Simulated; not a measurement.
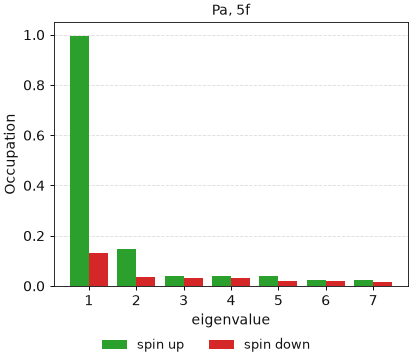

Eigenvalues of the local occupation matrix of the f shell (Löwdin-orthogonalised atomic projectors).

The material is PaS₂, space group Fm-3m (No. 225), 3 atoms in the cell, fluorite type.

DFT PBE+U, scalar-relativistic, plane waves, PAW, Ueff = 3 eV on Pa f, spin-polarised, 6×6×6 k mesh, 420 eV cutoff.

What configuration do these occupations show?

Counting eigenvalues over 0.6 as filled, Pa has 1 filled f state (f¹), 1 up and 0 down; the eigenvalues sum to 1.6. The small eigenvalues come from mixing with neighbours' orbitals.

The structure was built from a prototype or by substitution, so it need not be a known phase. The occupations of the open shells lower the symmetry of the state. The k mesh is coarse for this system. The cell is at −10 GPa in this functional. Spin-orbit coupling is left out, which matters for Pa. Open shells can settle in several states, and this one need not be the lowest.

Cost: the PBE+U single point behind this (3 atoms in its input) took 24 s of wall time on 2 threads of Arm Neoverse V2, with a peak memory of 0.75 GiB. The host was shared with other jobs. The program was a development build.
